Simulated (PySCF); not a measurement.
## Electronic structure of C4H7F5O2Si (SMILES CO[SiH](OC)C(F)(F)C(F)(F)F) in real space

```xyz
19

C     0.1079    2.4155   -0.7609
O    -0.6100    1.2719   -0.3604
Si   -0.5149    0.1636    0.7927
O    -1.8461   -0.7084    0.8468
C    -2.5803   -1.4944   -0.0637
C     0.9825   -1.0442    0.3874
F     0.6814   -1.9039   -0.6313
F     1.2692   -1.8386    1.4567
C     2.2725   -0.3215    0.0037
F     3.3596   -1.0885    0.0019
F     2.1705    0.2262   -1.2132
F     2.5073    0.6925    0.8566
H    -0.5978    3.2434   -0.8393
H     0.8878    2.6701   -0.0445
H     0.5589    2.2261   -1.7358
H    -0.3292    0.5930    2.1617
H    -2.9651   -0.8730   -0.8725
H    -1.9545   -2.2837   -0.4808
H    -3.4098   -1.9369    0.4876
```

Geometry: GFN2-xTB.

Method: PySCF, PBE0/pcSseg-1, SCF density, gas phase, non-relativistic.

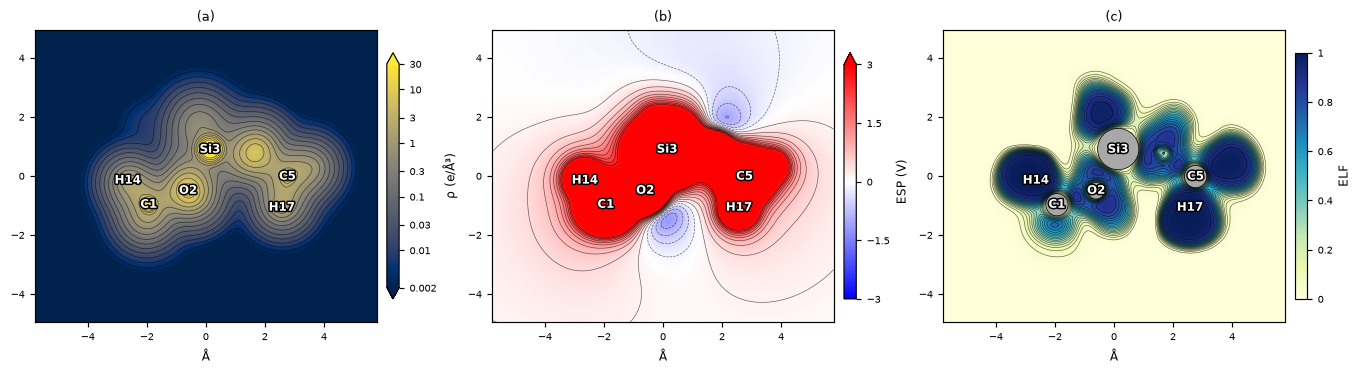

Figure 1. (a) total electron density; (b) electrostatic potential; (c) electron localisation function on the plane of atoms O2, C1 and H14. Grey discs cover the atomic cores in the ELF map.

### What do the fields say about this system?

The plane passes through C, O, Si and H nuclei.
C–O (1.41 Å): ρ is about 2 e/Å³ halfway, with its minimum of 1.7 e/Å³ about 0.5 Å from C; the ELF peaks at about 0.90 between the atoms (a polar covalent bond).
Si–O (1.60 Å): ρ at the midpoint is about 1.2 e/Å³; the ELF peaks at about 0.85 between the atoms (a polar covalent bond).
C–H (1.09 Å): ρ is about 2.1 e/Å³ halfway; the ELF climbs to about 1 towards the hydrogen, as it does in any bond to H; a covalent bond by its length.
The ELF also peaks beside O2 and O4, away from the bonds: lone-pair regions.
In this plane, outside the dense part of the molecule, the potential is most negative (−1.2 V) near O2.

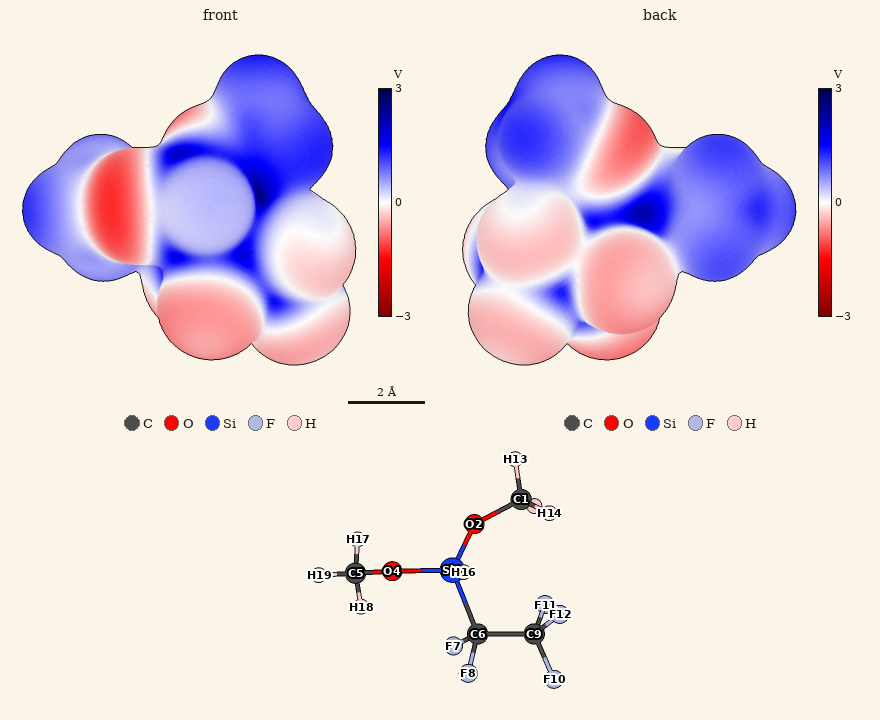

Figure 2. The molecular electrostatic potential painted on the density surface at 0.004 e/bohr³, seen from the front and from behind; the colour scale runs from red (negative) to blue (positive). The bare structure is drawn below in the same view.

### Where is the surface potential most negative and most positive?

The most negative region (about −1.2 V) lies over O4, the most positive (about +2.2 V) over Si3. O4 is a likely acceptor of a hydrogen bond.

### How polar is the molecule by this calculation?

Its dipole moment is 2.61 D.

Cost: the PBE0/pcSseg-1 NMR shielding run behind this (19 atoms in its input) took 87 s on one thread of Arm Neoverse V1, with a peak memory of 1.1 GiB. The host was shared, so the time is rough.
